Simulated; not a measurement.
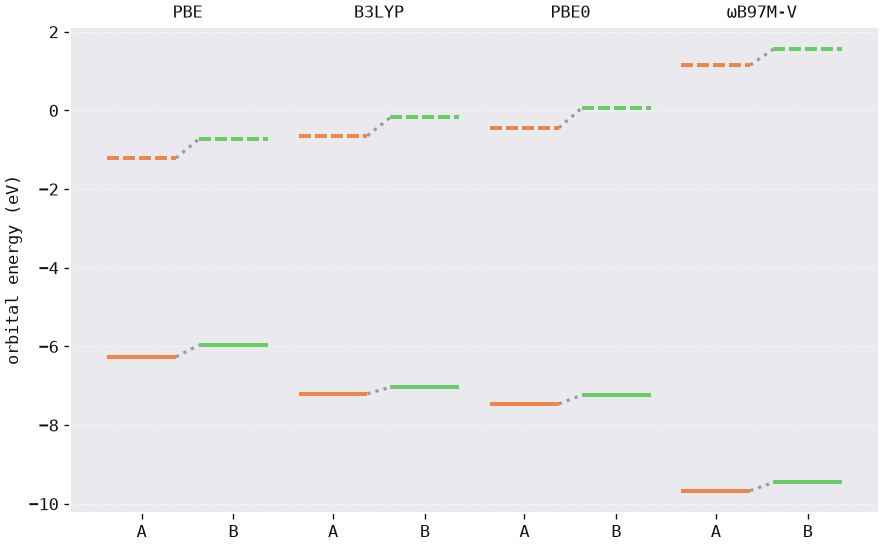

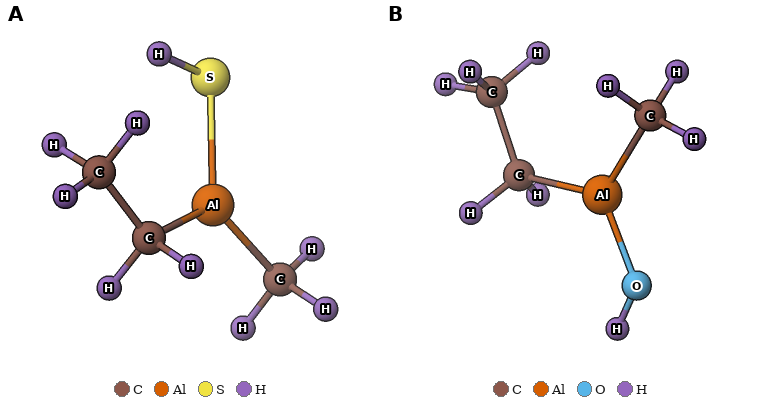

One change: A, C₃H₉AlS (SMILES C[CH2][Al]([CH3])[SH]), becomes B, C₃H₉AlO (SMILES C[CH2][Al]([CH3])[OH]). SH on Al is replaced by OH. HOMO (solid) and LUMO (dashed) computed in def2-TZVPP at PBE0-D4/def2-TZVP geometries, both minima by their frequencies, gas phase. Empty levels above zero depend strongly on the basis.

> What does the change do to HOMO and LUMO?

PBE: the HOMO rises by 0.30 eV, the LUMO rises by 0.49 eV, and the separation goes from 5.05 to 5.24 eV. B3LYP: the HOMO rises by 0.17 eV, the LUMO rises by 0.46 eV, and the separation goes from 6.56 to 6.86 eV. PBE0: the HOMO rises by 0.22 eV, the LUMO rises by 0.50 eV, and the separation goes from 7.02 to 7.30 eV. ωB97M-V: the HOMO rises by 0.21 eV, the LUMO rises by 0.40 eV, and the separation goes from 10.82 to 11.01 eV.

> Do the functionals agree on the effect?

They agree on the direction for both levels; the HOMO shift lies between 0.17 and 0.30 eV and the LUMO shift between 0.40 and 0.50 eV, while the separations themselves differ by up to 5.8 eV between functionals.

Caveats: one conformer of each flexible molecule.
